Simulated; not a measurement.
Np⁷⁶⁺ (Z = 93, 17 electrons) in the configuration [Ne] 3s2 3p5. Theory: scalar-relativistic Kohn-Sham, PBE, spin-unpolarised, spherical densities, point nucleus (computed with the in-house radial solver).

Wanted: the number of electrons inside radius r (solid) and the radial density 4πr²ρ (dashed).

The count levels off at 17 electrons. Half of them lie within 0.0648 bohr, 90 % within 0.172 bohr and 99 % within 0.249 bohr. The radial density has minima at 0.0175 and 0.0915 bohr, where the count stands at 1.9 and 10.4; these part the shells that the density resolves.

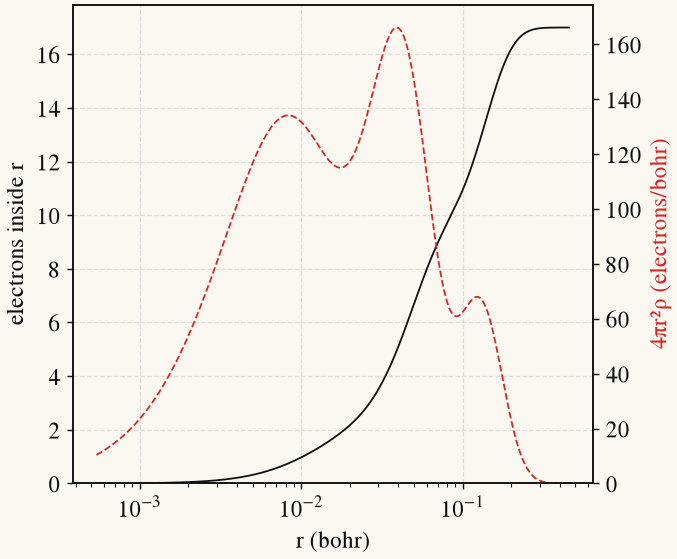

The run behind this took 0.06 s of wall time on one thread (processor not recorded).
